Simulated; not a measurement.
## Electronic structure of ClH5N3Ta in real space

The calculation's input:

```
crystal:
  periodic: [false, false, false]
  atoms:
    - {symbol: N, position_ang: [-1.305841, 0.311954, -1.263154]}
    - {symbol: Ta, position_ang: [0.192595, 0.284877, -0.337903]}
    - {symbol: N, position_ang: [0.731070, -1.616514, -0.254474]}
    - {symbol: N, position_ang: [-0.271575, 1.003070, 1.445624]}
    - {symbol: Cl, position_ang: [1.911230, 1.557434, -1.285161]}
    - {symbol: H, position_ang: [-2.090701, 0.414661, -1.884221]}
    - {symbol: H, position_ang: [0.234460, -2.385367, -0.676398]}
    - {symbol: H, position_ang: [1.504467, -1.964055, 0.295871]}
    - {symbol: H, position_ang: [-1.184491, 1.321973, 1.729634]}
    - {symbol: H, position_ang: [0.361987, 1.020868, 2.233083]}
basis:
  gaussian: {orbitals: def2-TZVPP}
hamiltonian: {xc: pbe0, dispersion: d4}
output: {orbitals: {seedname: orbitals}}
```

Launched as:

```sh
dft run in.yaml --threads 4 --pin off --events-out ev --progress --plain --max-ram 10444MiB
```

Geometry: PBE0-D4/def2-TZVP; core potentials replace the inner electrons of Ta.

Theory: RKS PBE0-D4/def2-TZVPP.

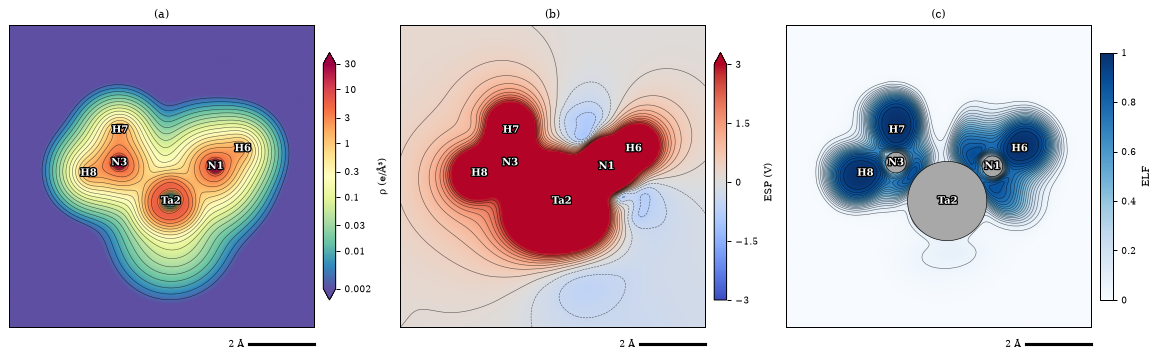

Figure 1. (a) electron density; (b) molecular electrostatic potential; (c) ELF on the plane of atoms N1, Ta2 and N3. Grey discs cover the atomic cores in the ELF map.

### Describe what can be read from this map.

- The section cuts through N, Ta and H sites.
- Ta–N (1.76 Å): ρ is about 1.5 e/Å³ halfway; the ELF peaks at about 0.75 in the valence shell of N, 0.6 Å from its nucleus, and drops to about 0.35 between the two atoms.
- N–H (1.01 Å): ρ is about 2.9 e/Å³ halfway; the ELF climbs to about 1 towards the hydrogen, as it does in any bond to H; a covalent bond by its length.
- Ta–N (1.98 Å): ρ at the midpoint is about 0.97 e/Å³; the ELF peaks at about 0.90 in the valence shell of N, 0.6 Å from its nucleus, and is about 0.30 at the midpoint.
- In this plane, outside the dense part of the molecule, the potential is most negative (−1.0 V) near N1.

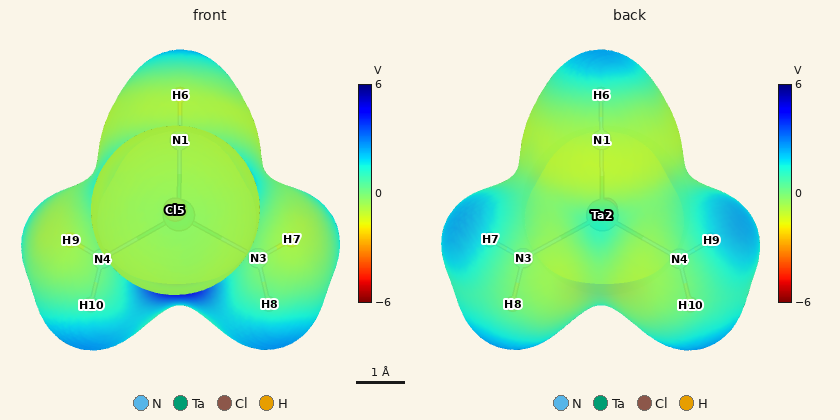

Figure 2. The electrostatic potential painted on the density surface at 0.004 e/bohr³, seen from the front and from behind; red is negative and blue positive.

### Describe the electrostatic potential map.

The most negative region (about −1.1 V) lies over N1, the most positive (about +4.9 V) over Ta2. N1 is a likely acceptor of a hydrogen bond.

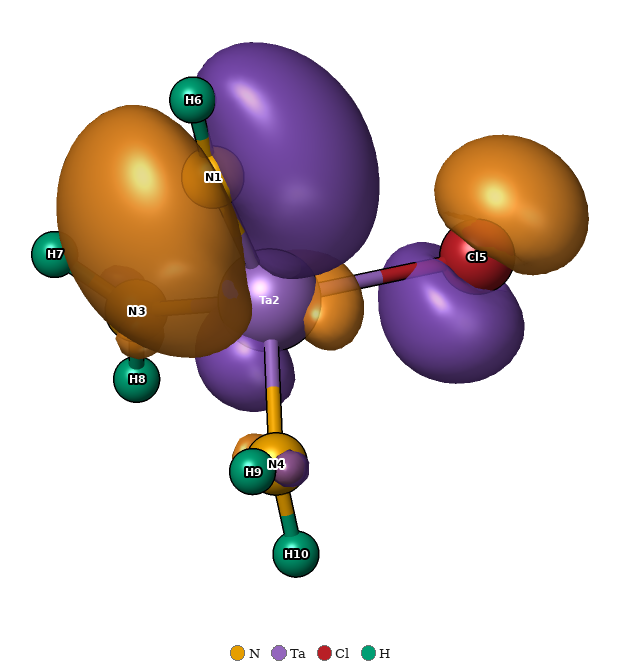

Figure 3. The HOMO−1 at ±0.1 Å⁻³ᐟ² (orange and purple are the two phases), seen at an oblique angle.

### What is the character of this orbital?

By Hirshfeld shares it lies mainly on N1 (about 55 %), Ta2 (about 20 %) and Cl5 (about 15 %). Its energy is −7.72 eV.

Run time: a run of the PBE0-D4/def2-TZVPP single point behind this (10 atoms in its input) took 2.6 s on 4 threads of Intel Xeon Platinum 8488C. The host was shared with other jobs. The program was a development build.
